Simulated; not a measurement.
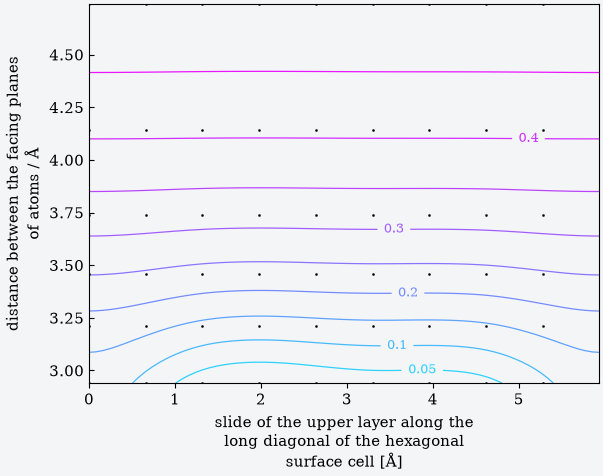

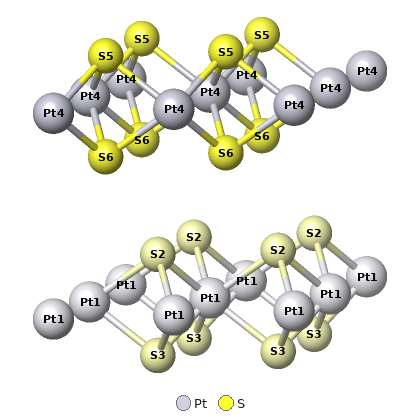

Energy landscape of a bilayer of two PtS₂ sheets of the 1H type, the upper one turned by 180 degrees about the normal (6 atoms in the cell). The upper layer of a bilayer is slid along a line and lifted, both layers rigid. The first coordinate is: slide of the upper layer along the long diagonal of the hexagonal surface cell, from S6 above S2; the second: distance between the facing planes of atoms. The grid has 9 × 6 points. Points are written as (first, second). Energies: J/m², counted from the lowest grid point. These are results of an electronic-structure code, DFT PBE+D3(BJ), scalar-relativistic, plane waves, PAW, not measurements. Settings: cutoff 420 eV, k-mesh 12×12×1, gaussian smearing 0.1 eV, no spin polarisation.

In the figure: contour lines labelled in J/m², dots at the grid points. Between grid points the surface is interpolated. The second picture is the structure at the lowest point

> Where are the wells?

The lowest grid point is at (1.98 Å, 2.94 Å). It lies at the edge of the scanned range, so the true minimum may lie outside. The energy also falls towards the edge at (3.96 Å, 2.94 Å) (0.023 J/m² above the lowest), where a further well may lie outside the range. The highest grid point, (3.96 Å, 4.74 Å), lies 0.491 J/m² above the lowest.

The values on the grid:

```tsv
second ↓, first →	0.00	0.66	1.32	1.98	2.64	3.30	3.96	4.62	5.28
4.74	0.490	0.490	0.490	0.490	0.490	0.490	0.491	0.490	0.490
4.14	0.407	0.407	0.407	0.407	0.407	0.407	0.407	0.407	0.407
3.74	0.325	0.323	0.319	0.318	0.318	0.319	0.319	0.320	0.323
3.46	0.252	0.245	0.234	0.230	0.232	0.234	0.234	0.237	0.246
3.21	0.180	0.164	0.138	0.129	0.134	0.138	0.138	0.144	0.166
2.94	0.125	0.086	0.022	0.000	0.011	0.023	0.023	0.038	0.090
```

The input of one point:

```yaml
crystal:
  lattice:
    - [3.4284635896, 0.0, 0.0]
    - [-1.7142317948, 2.9691365645, 0.0]
    - [0.0, 0.0, 23.1690059799]
  atoms:
    - { symbol: Pt, position: [0.0, 0.0, 0.2553951387] }
    - { symbol: S, position: [0.3333333333, 0.6666666667, 0.3165652854] }
    - { symbol: S, position: [0.3333333333, 0.6666666667, 0.194224992] }
    - { symbol: Pt, position: [1.0, 1.0, 0.5046290935] }
    - { symbol: S, position: [0.6666666667, 0.3333333333, 0.5657992402] }
    - { symbol: S, position: [0.6666666667, 0.3333333333, 0.4434589468] }
basis:
  ecutwfc: 420
kpoints:
  mp_grid: { grid: [12, 12, 1] }
hamiltonian:
  xc: pbe
  pseudopotentials: { kind: paw, paw: { folder: soft_1 } }
  dispersion: d3bj
scf:
  occupations: { method: gaussian, width: 0.1 }
output:
  forces: true
  eigenvalues: true
efield:
  axis: 3
  dipole_correction: true
  ramp_width: 0.04
```

Each point was launched as `dft run input.yaml --threads 1 --pin off --max-ram 3072MiB --backend cpu --events-out ev --progress --plain --runs-dir out`. Time for the 54 points that were run: 44 min on 1 thread of Arm Neoverse N1 (shared host).
